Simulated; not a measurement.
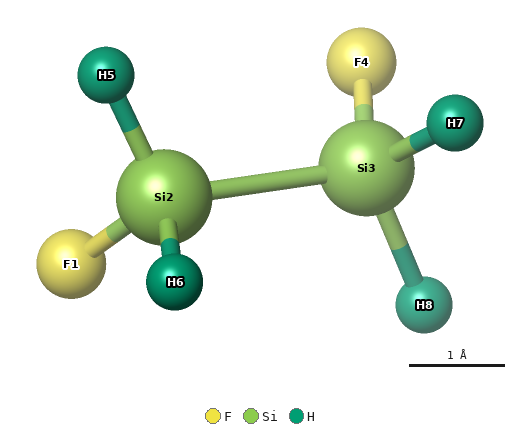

*The structure (ball-and-stick view, seen at a tilt; atoms are numbered from 1 in the order of the input).*

# Single-point calculation, with input and output: Si2H4F2

Si2H4F2, SMILES F[SiH2][SiH2]F, computed with B2PLYP/6-31G*, RKS.

A bond length was changed on purpose from its optimised value.

The input
```yaml
crystal:
  periodic: [false, false, false]
  atoms:
    - {symbol: F, position_ang: [-1.809470, 1.330620, -0.409878]}
    - {symbol: Si, position_ang: [-0.232470, 1.252920, -0.122978]}
    - {symbol: Si, position_ang: [0.483930, -0.984780, -0.091278]}
    - {symbol: F, position_ang: [0.406330, -1.617180, -1.564178]}
    - {symbol: H, position_ang: [0.465430, 2.039020, -1.172378]}
    - {symbol: H, position_ang: [0.025530, 1.868520, 1.206222]}
    - {symbol: H, position_ang: [1.900130, -1.039180, 0.360022]}
    - {symbol: H, position_ang: [-0.477100, -1.941900, 0.946800]}
basis:
  gaussian: {orbitals: 6-31G_st_-spherical.json}
hamiltonian: {xc: {name: B2PLYP}}
output: {orbitals: {seedname: orbitals}}
correlation: {frozen_orbitals: {F: 1, H: 0, Si: 5}}
accuracy: high
```

Machine: 1 thread of Arm Neoverse V2, 24 GiB of memory available, shared host.

Launched with:
```bash
dft run in.yaml --threads 1 --pin off --max-ram 2610MiB --events-out events.jsonl --progress --plain --runs-dir runs
```

What the program printed
```
Functional definition: B2PLYP
  name "B2PLYP"
  parameter a = 0.53
  parameter c = 0.27
  exchange = (1 - a)*b88_x + a*exact_x
  correlation = (1 - c)*lyp_c + c*(mp2_os + mp2_ss)
1575 factors; integrals over basis functions are off by at most 9.1e-9 eV
mean field evaluation 1: about -21237.0788 eV, gradient 3.6e1 eV
mean field evaluation 2: about -21237.1350 eV, gradient 3.6e1 eV
mean field evaluation 4: about -21239.2749 eV, gradient 1.0e0 eV
mean field evaluation 8: about -21239.2788 eV, gradient 1.7e-2 eV
mean field evaluation 16: about -21239.2788 eV, gradient 4.6e-6 eV
mean field -21239.27883079 eV, -780.5291005312 hartree, gradient 2.2e-8 eV, S^2 0.000000; 0 other end points of the search recorded, 0 dependent functions left out
12 core orbitals not correlated: weight in the atoms' cores, before any rotation towards them, 1.000 or more for the frozen orbitals, at most 0.000 for the correlated occupied ones
reference -21239.27885750 eV, -780.5291015130 hartree; 13, 13 occupied and 47, 47 virtual orbitals, 1575 factors
second order -16.57283274 eV of doubles, -0.00000000 eV of singles
Total energy: -21243.75352234 eV, -780.6935424128 hartree
```

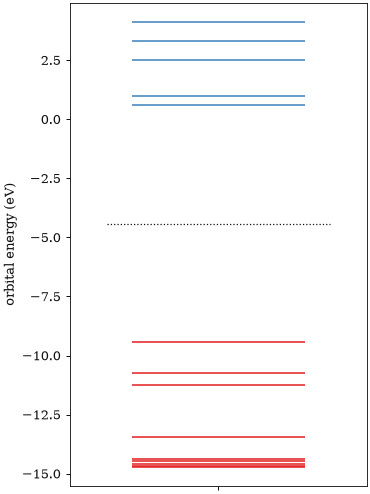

*Orbital energies near the frontier; the dotted line parts filled from empty levels, and levels within 0.02 eV of each other stand side by side.*

Highest filled −9.42 eV, lowest empty 0.58 eV, 10.00 eV apart.

Key numbers

| quantity | value |
| --- | --- |
| outcome | converged |
| total energy | −780.693542 hartree |
| SCF energy | −780.529102 hartree |
| basis functions | 72 |
| SCF solution under orbital rotations | stable |
| HOMO | −9.42 eV |
| LUMO | 0.58 eV |
| wall time | 9.3 s |
| peak memory | 0.23 GiB |
